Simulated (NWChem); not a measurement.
## Single-point calculation, with input and output: CH3F2Si (part 1 of 2)

CH3F2Si, multiplicity 2, computed with HF/STO-3G, UHF (NWChem 7.3.0).

A bond length was changed on purpose from its optimised value.

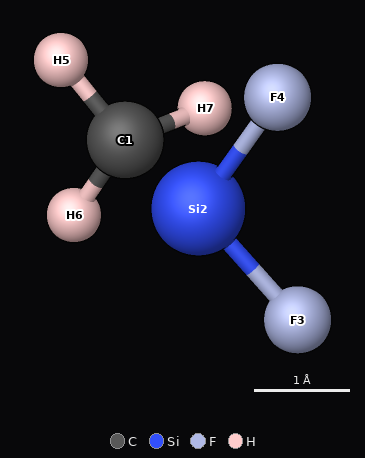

*The structure as given in the input (ball-and-stick view, seen at a tilt; atoms are numbered from 1 in the order of the input). Sticks are drawn by distance; a stretched bond gets none, so the picture shows separate pieces.*

Bond lengths as drawn: C–H 1.09 Å and F–Si 1.60 Å.

## Results in brief

- outcome: converged
- total energy: −520.813191 hartree
- basis functions: 27
- ⟨S²⟩: 0.766
- SCF solution under orbital rotations: stable
- dipole moment: 1.45 D
- hardware: 1 thread of AMD EPYC (Zen 5), 16 GiB of memory available, shared host
- wall time: 1.6 s
- peak memory: 0.099 GiB

## Input file
```
start m1
title "CH3F2Si hf"
memory total 2200 mb

geometry units angstroms noautosym nocenter noautoz
C       -0.433116       0.956941      -0.243878
Si       0.785100      -0.790400      -0.045500
F        1.077400      -1.037600       1.505800
F       -0.050900      -2.056800      -0.546000
H       -0.698116       1.121741      -1.289378
H        0.093784       1.835641       0.131422
H       -1.348716       0.814241       0.338322
end

basis spherical bse
* library STO-3G
end

scf
doublet
uhf
thresh 1e-08
maxiter 80
end

task scf
```

Command:
```bash
nwchem m1.nw > m1.out
```

## The program's output
```
Northwest Computational Chemistry Package (NWChem) 7.3.0
             --------------------------------------------------------

           Job information
           ---------------

    nwchem branch   = 7.3.0
    use scalapack   = T
    input           = m1.nw
    prefix          = m1.
    data base       = ./m1.db
    status          = startup
    nproc           =        1

           Memory information
           ------------------

    heap     =     72089594 doubles =      550.0 Mbytes
    stack    =     72089599 doubles =      550.0 Mbytes
    global   =    144179200 doubles =     1100.0 Mbytes (distinct from heap & stack)
    total    =    288358393 doubles =     2200.0 Mbytes
    verify   = yes
    hardfail = no

           Directory information
           ---------------------

  0 permanent = .
  0 scratch   = .

                                NWChem Input Module
                                -------------------

                                    CH3F2Si hf
                                    ----------

 Scaling coordinates for geometry "geometry" by  1.889725989
 (inverse scale =  0.529177249)

                             Geometry "geometry" -> ""
                             -------------------------

 Output coordinates in angstroms (scale by  1.889725989 to convert to a.u.)

  No.       Tag          Charge          X              Y              Z
 ---- ---------------- ---------- -------------- -------------- --------------
    1 C                    6.0000    -0.43311600     0.95694100    -0.24387800
    2 Si                  14.0000     0.78510000    -0.79040000    -0.04550000
    3 F                    9.0000     1.07740000    -1.03760000     1.50580000
    4 F                    9.0000    -0.05090000    -2.05680000    -0.54600000
    5 H                    1.0000    -0.69811600     1.12174100    -1.28937800
    6 H                    1.0000     0.09378400     1.83564100     0.13142200
    7 H                    1.0000    -1.34871600     0.81424100     0.33832200

      Atomic Mass
      -----------

      C                 12.000000
      Si                27.976930
      F                 18.998400
      H                  1.007825

 Effective nuclear repulsion energy (a.u.)     165.7276939649

            Nuclear Dipole moment (a.u.)
            ----------------------------
        X                 Y               Z
 ---------------- ---------------- ----------------
    29.6274188462   -55.5615931251    10.8060163410

            XYZ format geometry
            -------------------
     7
 geometry
 C                    -0.43311600     0.95694100    -0.24387800
 Si                    0.78510000    -0.79040000    -0.04550000
 F                     1.07740000    -1.03760000     1.50580000
 F                    -0.05090000    -2.05680000    -0.54600000
 H                    -0.69811600     1.12174100    -1.28937800
 H                     0.09378400     1.83564100     0.13142200
 H                    -1.34871600     0.81424100     0.33832200

 ==============================================================================
                                internuclear distances
 ------------------------------------------------------------------------------
       center one      |      center two      | atomic units |  angstroms
 ------------------------------------------------------------------------------
    3 F                |   2 Si               |     3.01947  |     1.59784
    4 F                |   2 Si               |     3.01952  |     1.59786
    5 H                |   1 C                |     2.06184  |     1.09108
    6 H                |   1 C                |     2.06196  |     1.09114
    7 H                |   1 C                |     2.06806  |     1.09437
 ------------------------------------------------------------------------------
                         number of included internuclear distances:          5
 ==============================================================================

 ==============================================================================
                                 internuclear angles
 ------------------------------------------------------------------------------
        center 1       |       center 2       |       center 3       |  degrees
 ------------------------------------------------------------------------------
    5 H                |   1 C                |   6 H                |   108.98
    5 H                |   1 C                |   7 H                |   109.04
    6 H                |   1 C                |   7 H                |   109.03
    3 F                |   2 Si               |   4 F                |   106.09
 ------------------------------------------------------------------------------
                            number of included internuclear angles:          4
 ==============================================================================

 Summary of "ao basis" -> "" (spherical)
 ------------------------------------------------------------------------------
       Tag                 Description            Shells   Functions and Types
 ---------------- ------------------------------  ------  ---------------------
 *                           STO-3G                   on all atoms

                      Basis "ao basis" -> "ao basis" (spherical)
                      -----
  [basis functions not shown]

 Summary of "ao basis" -> "ao basis" (spherical)
 ------------------------------------------------------------------------------
       Tag                 Description            Shells   Functions and Types
 ---------------- ------------------------------  ------  ---------------------
 C                           STO-3G                  3        5   2s1p
 Si                          STO-3G                  5        9   3s2p
 F                           STO-3G                  3        5   2s1p
 H                           STO-3G                  1        1   1s

                                 NWChem SCF Module
                                 -----------------

                                    CH3F2Si hf

  ao basis        = "ao basis"
  functions       =    27
  atoms           =     7
  alpha electrons =    21
  beta  electrons =    20
  charge          =   0.00
  wavefunction    = UHF
  input vectors   = atomic
  output vectors  = ./m1.movecs
  use symmetry    = F
  symmetry adapt  = F

 Summary of "ao basis" -> "ao basis" (spherical)
 ------------------------------------------------------------------------------
       Tag                 Description            Shells   Functions and Types
 ---------------- ------------------------------  ------  ---------------------
 C                           STO-3G                  3        5   2s1p
 Si                          STO-3G                  5        9   3s2p
 F                           STO-3G                  3        5   2s1p
 H                           STO-3G                  1        1   1s

 Forming initial guess at       0.0s

      Superposition of Atomic Density Guess
      -------------------------------------

 Sum of atomic energies:        -520.03183013

      Non-variational initial energy
      ------------------------------

 Total energy =    -519.926413
 1-e energy   =   -1060.518136
 2-e energy   =     374.864029
 HOMO         =       0.047373
 LUMO         =       0.413153

 Starting SCF solution at       0.0s

 ----------------------------------------------
         Quadratically convergent UHF

 Convergence threshold     :          1.000E-08
 Maximum no. of iterations :           80
 Integral*density screening:          1.000E-10
 ----------------------------------------------

              iter       energy          gnorm     gmax       time
             ----- ------------------- --------- --------- --------
                 1     -520.7132868967  5.87D-01  2.20D-01      0.1
                 2     -520.8037389979  1.65D-01  4.67D-02      0.1
                 3     -520.8131069055  1.11D-02  4.30D-03      0.3
                 4     -520.8131914704  1.17D-04  6.04D-05      0.5
                 5     -520.8131914858  2.97D-08  1.55D-08      0.9
                 6     -520.8131914858  5.49D-10  1.85D-10      1.1

       Final UHF  results
       ------------------

         Total SCF energy =   -520.813191485833
      One electron energy =  -1059.430185231025
      Two electron energy =    372.889299780244
 Nuclear repulsion energy =    165.727693964948

                       Sz =      0.5000
                 Sz(Sz+1) =      0.7500
                      S^2 =      0.7658

        Time for solution =      1.0s

          Final alpha eigenvalues
          -----------------------

              1
    1  -68.0024
    2  -25.8325
    3  -25.8323
    4  -10.9917
    5   -5.9976
    6   -4.0288
    7   -4.0170
    8   -4.0139
    9   -1.4610
   10   -1.4365
   11   -0.8847
   12   -0.6306
   13   -0.5195
   14   -0.5188
   15   -0.4977
   16   -0.4949
   17   -0.4889
   18   -0.4418
   19   -0.4190
   20   -0.3703
   21   -0.2353
   22    0.4049
   23    0.5090
   24    0.5335
   25    0.7268
   26    0.7326
   27    0.7468

          Final beta eigenvalues
          ----------------------

              1
    1  -67.9958
    2  -25.8294
    3  -25.8292
    4  -10.9835
    5   -5.9856
    6   -4.0132
    7   -4.0125
    8   -3.9994
    9   -1.4452
   10   -1.4207
   11   -0.8631
   12   -0.5902
   13   -0.5094
   14   -0.5042
   15   -0.4848
   16   -0.4707
   17   -0.4496
   18   -0.4195
   19   -0.4098
   20   -0.3206
   21    0.1949
   22    0.4556
   23    0.5542
   24    0.5662
   25    0.7396
   26    0.7450
   27    0.7538

                    UHF Final Alpha Molecular Orbital Analysis
                    ------------------------------------------

 Vector    9  Occ=1.000000D+00  E=-1.461018D+00
              MO Center=  5.4D-01, -1.5D+00,  4.4D-01, r^2= 1.8D+00
   Bfn.  Coefficient  Atom+Function         Bfn.  Coefficient  Atom+Function
  ----- ------------  ---------------      ----- ------------  ---------------
    16      0.665028  3 F  s                 21      0.664501  4 F  s
    15     -0.176125  3 F  s                 20     -0.175987  4 F  s
    11      0.150002  2 Si s

 Vector   10  Occ=1.000000D+00  E=-1.436477D+00
              MO Center=  5.3D-01, -1.5D+00,  4.5D-01, r^2= 1.9D+00
   Bfn.  Coefficient  Atom+Function         Bfn.  Coefficient  Atom+Function
  ----- ------------  ---------------      ----- ------------  ---------------
    16      0.697238  3 F  s                 21     -0.697744  4 F  s
    15     -0.182109  3 F  s                 20      0.182243  4 F  s

 Vector   11  Occ=1.000000D+00  E=-8.847135D-01
              MO Center= -4.8D-01,  1.0D+00, -2.5D-01, r^2= 1.2D+00
   Bfn.  Coefficient  Atom+Function         Bfn.  Coefficient  Atom+Function
  ----- ------------  ---------------      ----- ------------  ---------------
     2      0.651728  1 C  s                  1     -0.221154  1 C  s
    27      0.198086  7 H  s                 25      0.196722  5 H  s
    26      0.196693  6 H  s

 Vector   12  Occ=1.000000D+00  E=-6.306326D-01
              MO Center=  6.0D-01, -1.1D+00,  2.0D-01, r^2= 2.5D+00
   Bfn.  Coefficient  Atom+Function         Bfn.  Coefficient  Atom+Function
  ----- ------------  ---------------      ----- ------------  ---------------
    11      0.684457  2 Si s                 19     -0.396581  3 F  pz
    16     -0.293645  3 F  s                 21     -0.293621  4 F  s
    23      0.290626  4 F  py                22      0.249544  4 F  px
     7     -0.239379  2 Si s

 Vector   13  Occ=1.000000D+00  E=-5.194967D-01
              MO Center= -2.5D-01,  2.1D-01,  2.0D-02, r^2= 3.1D+00
   Bfn.  Coefficient  Atom+Function         Bfn.  Coefficient  Atom+Function
  ----- ------------  ---------------      ----- ------------  ---------------
    27      0.386975  7 H  s                 17     -0.333656  3 F  px
     3     -0.283333  1 C  px                 5      0.279765  1 C  pz
    24      0.236582  4 F  pz                 4     -0.224560  1 C  py
    12     -0.217362  2 Si px                22     -0.215085  4 F  px
    25     -0.215718  5 H  s                 26     -0.204892  6 H  s

 Vector   14  Occ=1.000000D+00  E=-5.188130D-01
              MO Center= -3.8D-03,  1.7D-01, -8.1D-02, r^2= 3.5D+00
   Bfn.  Coefficient  Atom+Function         Bfn.  Coefficient  Atom+Function
  ----- ------------  ---------------      ----- ------------  ---------------
     5      0.345994  1 C  pz                26      0.332331  6 H  s
    25     -0.325293  5 H  s                 23     -0.298417  4 F  py
    19     -0.283336  3 F  pz                18      0.210626  3 F  py
     3      0.199766  1 C  px                14      0.192352  2 Si pz
     4      0.180072  1 C  py                22     -0.172513  4 F  px

 Vector   15  Occ=1.000000D+00  E=-4.977130D-01
              MO Center=  2.1D-01, -8.1D-01,  2.8D-01, r^2= 3.0D+00
   Bfn.  Coefficient  Atom+Function         Bfn.  Coefficient  Atom+Function
  ----- ------------  ---------------      ----- ------------  ---------------
    22      0.469904  4 F  px                18     -0.367563  3 F  py
    17      0.344822  3 F  px                 3     -0.277064  1 C  px
    27      0.261094  7 H  s                 23     -0.254115  4 F  py
    13     -0.239083  2 Si py                12      0.203601  2 Si px
    19     -0.180020  3 F  pz
```
